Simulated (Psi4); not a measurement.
# B₂O₂: excited-state calculation

The run: excited-state calculation of B₂O₂ (diboron dioxide). Method and program: TDDFT (wB97X)/cc-pVTZ, RKS (Psi4 1.11).

The geometry comes from this level: PBE0-D4/def2-TZVP.

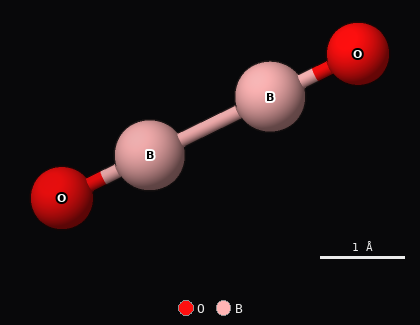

Figure 1. The structure as given in the input (ball-and-stick view, seen at an oblique angle). Bond lengths as drawn: B–B 1.64 Å and B–O 1.20 Å.

## The input (input.in)
```python
memory 1600 mb

molecule m {
  0 1
  O     -0.743090     0.459760     1.817650
  B     -0.302300     0.187070     0.739120
  B      0.302150    -0.186920    -0.739220
  O      0.743230    -0.459920    -1.817550
  symmetry c1
}

set basis cc-pVTZ
set puream true
set scf_type pk
set dft_radial_points 99
set dft_spherical_points 590
set save_jk true

from psi4.driver.procrouting.response.scf_response import tdscf_excitations
e, wfn = energy('wb97x', return_wfn=True)
states = tdscf_excitations(wfn, states=1, tda=False)
print_variables()
```

Machine: 1 thread of Intel Xeon @ 2.70GHz, 189 GiB of memory available, shared host.

Launch command:
```bash
psi4 -i input.in -o input.out -n 1
```

## Output
```
Psi4 1.11 release

   => Loading Basis Set <=

    Name: CC-PVTZ
    Role: ORBITAL
    Keyword: BASIS

         ---------------------------------------------------------
                                   SCF
                              RKS Reference
                        1 Threads,   1525 MiB Core
         ---------------------------------------------------------

  ==> Geometry <==

    Molecular point group: c1
    Full point group: C1

    Geometry (in Angstrom), charge = 0, multiplicity = 1:

       Center              X                  Y                   Z               Mass
    ------------   -----------------  -----------------  -----------------  -----------------
         O           -0.743100885192     0.459776808309     1.817640768833    15.994914619570
         B           -0.302310885192     0.187086808309     0.739110768833    11.009305360000
         B            0.302139114808    -0.186903191691    -0.739229231167    11.009305360000
         O            0.743219114808    -0.459903191691    -1.817559231167    15.994914619570

  Running in c1 symmetry.

  Rotational constants: A = 23419425.16908  B =      0.11632  C =      0.11632 [cm^-1]
  Rotational constants: A = 702096703638.59094  B =   3487.12334  C =   3487.12332 [MHz]
  Nuclear repulsion =   66.762222931000380

  Charge       = 0
  Multiplicity = 1
  Electrons    = 26
  Nalpha       = 13
  Nbeta        = 13

  ==> Algorithm <==

  SCF Algorithm Type is PK.
  DIIS enabled.
  MOM disabled.
  Fractional occupation disabled.
  Guess Type is SAD.
  Energy threshold   = 1.00e-06
  Density threshold  = 1.00e-06
  Integral threshold = 1.00e-12

  ==> Primary Basis <==

  Basis Set: CC-PVTZ
    Blend: CC-PVTZ
    Number of shells: 40
    Number of basis functions: 120
    Number of Cartesian functions: 140
    Spherical Harmonics?: true
    Max angular momentum: 3

  ==> DFT Potential <==

   => LibXC <=

    Version 7.1.2

   => Composite Functional: WB97X <=

    wB97X Hyb-GGA Exchange-Correlation Functional

    Deriv               =              1
    GGA                 =           TRUE
    Meta                =          FALSE

    Exchange Hybrid     =           TRUE
    MP2 Hybrid          =          FALSE

   => Exchange-Correlation Functionals <=

    1.0000   wB97X range-separated functional

   => Exact (HF) Exchange <=

    0.8423            HF,LR [omega = 0.3000]
    0.1577               HF

   => LibXC Density Thresholds  <==

    XC_HYB_GGA_XC_WB97X:  1.00E-14

   => Molecular Quadrature <=

    Radial Scheme          =       TREUTLER
    Pruning Scheme         =           NONE
    Nuclear Scheme         =       TREUTLER

    Blocking Scheme        =         OCTREE
    BS radius alpha        =              1
    Pruning alpha          =              1
    Radial Points          =             99
    Spherical Points       =            590
    Total Points           =         223922
    Total Blocks           =           1696
    Max Points             =            256
    Max Functions          =            120
    Weights Tolerance      =       1.00E-15

  ==> Integral Setup <==

  Using in-core PK algorithm.
   Calculation information:
      Number of atoms:                   4
      Number of AO shells:              40
      Number of primitives:            104
      Number of atomic orbitals:       140
      Number of basis functions:       120

      Integral cutoff                 1.00e-12
      Number of threads:                 1

  Performing in-core PK
  Using 79072290 doubles for integral storage.
  We computed 302115 shell quartets total.
  Whereas there are 336610 unique shell quartets.

  Computing range-separated integrals for PK
  We computed 302115 wK shell quartets total.
  Whereas there are 336610 wK unique shell quartets.

  ==> DiskJK: Disk-Based J/K Matrices <==

    J tasked:                  Yes
    K tasked:                  Yes
    wK tasked:                 Yes
    Omega:               3.000E-01
    Memory [MiB]:             1029
    Schwarz Cutoff:          1E-12

  Cached 16.7% of DFT collocation blocks in 0.101 [GiB].

  Minimum eigenvalue in the overlap matrix is 5.1898052962E-04.
  Reciprocal condition number of the overlap matrix is 1.0722034728E-04.
    Using symmetric orthogonalization.

  ==> Pre-Iterations <==

  SCF Guess: Superposition of Atomic Densities via on-the-fly atomic UHF (no occupation information).

   -------------------------
    Irrep   Nso     Nmo
   -------------------------
     A        120     120
   -------------------------
    Total     120     120
   -------------------------

  ==> Iterations <==

                        Total Energy        Delta E     RMS |[F,P]|

   @RKS iter SAD:  -198.82719632568546   -1.98827e+02   0.00000e+00
   @RKS iter   1:  -199.97804348986040   -1.15085e+00   7.44893e-03 ADIIS/DIIS
   @RKS iter   2:  -199.54771858418908    4.30325e-01   1.16440e-02 ADIIS/DIIS
   @RKS iter   3:  -200.24965168111555   -7.01933e-01   4.51632e-04 ADIIS/DIIS
   @RKS iter   4:  -200.25100266546116   -1.35098e-03   1.35584e-04 ADIIS/DIIS
   @RKS iter   5:  -200.25109175156101   -8.90861e-05   2.50946e-05 DIIS
   @RKS iter   6:  -200.25109573991108   -3.98835e-06   2.83348e-06 DIIS
   @RKS iter   7:  -200.25109583906510   -9.91540e-08   4.35109e-07 DIIS
  Energy and wave function converged.

  ==> Post-Iterations <==

   Electrons on quadrature grid:
      Ntotal   =   25.9999999563 ; deviation = -4.366e-08

    Orbital Energies [Eh]
    ---------------------

    Doubly Occupied:

       1A    -19.238440     2A    -19.238432     3A     -6.913973
       4A     -6.913446     5A     -1.150469     6A     -1.149703
       7A     -0.655430     8A     -0.567389     9A     -0.553301
      10A     -0.519609    11A     -0.519609    12A     -0.493919
      13A     -0.493919

    Virtual:

      14A     -0.005333    15A     -0.005333    16A      0.122070
      17A      0.135907    18A      0.211981    19A      0.211981
      20A      0.237089    21A      0.237089    22A      0.256553
      23A      0.303096    24A      0.305511    25A      0.305511
      26A      0.390599    27A      0.390599    28A      0.419906
      29A      0.568479    30A      0.568479    31A      0.569880
      32A      0.731354    33A      0.731354    34A      0.759265
      35A      0.760871    36A      0.762158    37A      0.762158
      38A      0.822784    39A      0.822784    40A      1.023180
      41A      1.023180    42A      1.044798    43A      1.059986
      44A      1.194421    45A      1.265854    46A      1.281305
      47A      1.328463    48A      1.328463    49A      1.423426
      50A      1.423426    51A      1.474182    52A      1.474182
      53A      1.639831    54A      1.639831    55A      1.650274
      56A      1.669976    57A      1.669976    58A      1.672461
      59A      1.672461    60A      1.740411    61A      1.740411
      62A      1.744819    63A      1.886553    64A      1.886553
      65A      1.932420    66A      1.932420    67A      1.999571
      68A      1.999571    69A      2.083777    70A      2.083777
      71A      2.113811    72A      2.113811    73A      2.141146
      74A      2.534114    75A      2.565645    76A      2.565645
      77A      2.579871    78A      2.579871    79A      2.675179
      80A      2.951379    81A      2.951379    82A      3.166497
      83A      3.233190    84A      3.233190    85A      3.468687
      86A      3.626484    87A      4.218698    88A      4.218698
      89A      4.434817    90A      4.553848    91A      4.553848
      92A      4.690432    93A      5.230867    94A      5.230867
      95A      5.239321    96A      5.239321    97A      5.427109
      98A      5.427111    99A      5.606061   100A      5.606063
     101A      5.930285   102A      5.998975   103A      5.998975
     104A      6.049767   105A      6.189924   106A      6.189924
     107A      6.400388   108A      6.400389   109A      6.471736
     110A      6.471737   111A      6.850590   112A      6.850590
     113A      6.855657   114A      6.975358   115A      6.975358
     116A      7.056290   117A      7.093892   118A      9.397743
     119A     10.414876   120A     13.420098

    Final Occupation by Irrep:
              A
    DOCC [    13 ]
    NA   [    13 ]
    NB   [    13 ]

  @RKS Final Energy:  -200.25109583906510

   => Energetics <=

    Nuclear Repulsion Energy =             66.7622229310003803
    One-Electron Energy =                -405.1769972112173264
    Two-Electron Energy =                 156.1135165773121685
    DFT Exchange-Correlation Energy =     -17.9498381361603521
    Empirical Dispersion Energy =           0.0000000000000000
    VV10 Nonlocal Energy =                  0.0000000000000000
    Total Energy =                       -200.2510958390651012

Computation Completed

Properties will be evaluated at   0.000000,   0.000000,   0.000000 [a0]

Properties computed using the SCF density matrix

 Multipole Moments:

 ------------------------------------------------------------------------------------
     Multipole            Electronic (a.u.)      Nuclear  (a.u.)        Total (a.u.)
 ------------------------------------------------------------------------------------

 L = 1.  Multiply by 2.5417464519 to convert [e a0] to [Debye]
 Dipole X            :         -0.0004197            0.0001644           -0.0002554
 Dipole Y            :          0.0004464           -0.0001757            0.0002707
 Dipole Z            :         -0.0002737            0.0001134           -0.0001603
 Magnitude           :                                                    0.0004052

 ------------------------------------------------------------------------------------

	total time  =         18 seconds =       0.30 minutes

******************************************************************************************
**********                               WARNING                                **********
**********       The names of excited state variables changed between 1.5       **********
**********     and 1.6. For a quick solution, remove the symmetry specifier     **********
**********   from the variable name. For full details, see 'Notes on Psivars'   **********
**********                        in the documentation.                         **********
******************************************************************************************

         ---------------------------------------------------------
                         TDSCF excitation energies
         ---------------------------------------------------------

  ==> Options <==

     Residual threshold  : 1.0000e-04
     Initial guess       : denominators
     Reference           : RHF
     Solver type         : RPA (Hamiltonian)

  ==> Requested Excitations <==

      1 singlet states with A symmetry

  ==> Seeking the lowest 1 singlet states with A symmetry

                        Generalized Hamiltonian Solver

  ==> Options <==

    Max number of iterations        = 60
    Eigenvector tolerance           = 1.0000e-04
    Max number of expansion vectors = 200

  => Iterations <=
                              Max[D[value]]     Max[|R|]   # vectors
  HamiltonianSolver iter   1:   2.63462e-01  1.15377e-01      4
  HamiltonianSolver iter   2:   1.24217e-02  2.05463e-02      6
  HamiltonianSolver iter   3:   1.06310e-04  2.47161e-03      8
  HamiltonianSolver iter   4:   1.67182e-06  3.01074e-04     10
  HamiltonianSolver iter   5:   1.65829e-08  2.90258e-05     12      Converged

******************************************************************************************
**********                               WARNING                                **********
**********  Length-gauge rotatory strengths are **NOT** gauge-origin invariant  **********
******************************************************************************************

                                    Excitation Energy         Total Energy        Oscillator Strength             Rotatory Strength
     #   Sym: GS->ES (Trans)        au              eV              au          au (length)    au (velocity)    au (length)    au (velocity)
    ---- -------------------- --------------- --------------- --------------- --------------- --------------- --------------- ---------------
     1        A->A (1 A)       0.25093         6.82822        -200.00016       0.0000          0.0000          0.0000          0.0000

Contributing excitations and de-excitations
Only contributions with abs(coeff) > 1.00e-01 will be printed:

Excited State    1 (1 A):   0.25093 au   181.58 nm f = 0.0000
  Sums of squares: Xssq =  1.001773e+00; Yssq =  1.773313e-03; Xssq - Yssq =  1.000000e+00
     10a  ->  19a    -0.129143 ( 1.668%)
     11a  ->  18a     0.129143 ( 1.668%)
     12a  ->  15a    -0.691007 (47.749%)
     13a  ->  14a     0.691007 (47.749%)

******************************************************************************************
**********                               WARNING                                **********
**********       The names of excited state variables changed between 1.5       **********
**********     and 1.6. For a quick solution, remove the symmetry specifier     **********
**********   from the variable name. For full details, see 'Notes on Psivars'   **********
**********                        in the documentation.                         **********
******************************************************************************************

  Variable Map:
  ----------------------------------------------------------------------------
  "CURRENT ENERGY"              =>    -200.251095839065
  "CURRENT REFERENCE ENERGY"    =>    -200.251095839065
  "DD SOLVATION ENERGY"         =>       0.000000000000
  "DFT FUNCTIONAL TOTAL ENERGY" =>    -200.251095839065
  "DFT TOTAL ENERGY"            =>    -200.251095839065
  "DFT VV10 ENERGY"             =>       0.000000000000
  "DFT XC ENERGY"               =>     -17.949838136160
  "GRID ELECTRONS ALPHA"        =>      12.999999978170
  "GRID ELECTRONS BETA"         =>      12.999999978170
  "GRID ELECTRONS TOTAL"        =>      25.999999956340
  "NUCLEAR REPULSION ENERGY"    =>      66.762222931000
  "ONE-ELECTRON ENERGY"         =>    -405.176997211217
  "PCM POLARIZATION ENERGY"     =>       0.000000000000
  "PE ENERGY"                   =>       0.000000000000
  "SCF ITERATION ENERGY"        =>    -200.251095839065
  "SCF ITERATIONS"              =>       7.000000000000
  "SCF TOTAL ENERGY"            =>    -200.251095839065
  "TWO-ELECTRON ENERGY"         =>     156.113516577312
  "XC GRID RADIAL POINTS"       =>      99.000000000000
  "XC GRID SPHERICAL POINTS"    =>     590.000000000000
  "XC GRID TOTAL POINTS"        =>  223922.000000000000

  Array Variable Map:
  ----------------------------------------------------------------------------
  "CURRENT DIPOLE"              =>      -0.000255361616 ... -0.000160337156 1 by 3
  "SCF DIPOLE"                  =>      -0.000255361616 ... -0.000160337156 1 by 3
  "SCF TOTAL ENERGIES"          =>    -198.827196325685 ... -200.251095839065 1 by 8

    Psi4 run time: 0:00:34.86
```

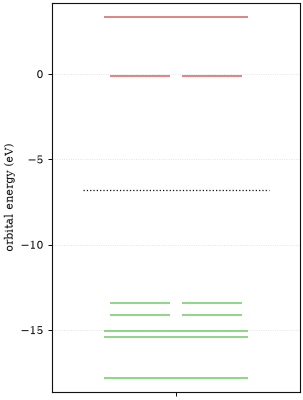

Figure 2. Orbital energies near the frontier; the dotted line parts filled from empty levels, and levels within 0.02 eV of each other stand side by side. Highest filled −13.44 eV, lowest empty −0.15 eV, 13.29 eV apart.

## Results in brief

```json
{"quantity": "outcome", "value": "converged"}
{"quantity": "total energy", "value": "−200.251096 hartree"}
{"quantity": "basis functions", "value": "120"}
{"quantity": "HOMO", "value": "−13.44 eV"}
{"quantity": "LUMO", "value": "−0.15 eV"}
{"quantity": "dipole moment", "value": "0.00 D"}
{"quantity": "lowest excitation", "value": "6.83 eV"}
{"quantity": "wall time", "value": "37 s"}
{"quantity": "peak memory", "value": "0.94 GiB"}
```
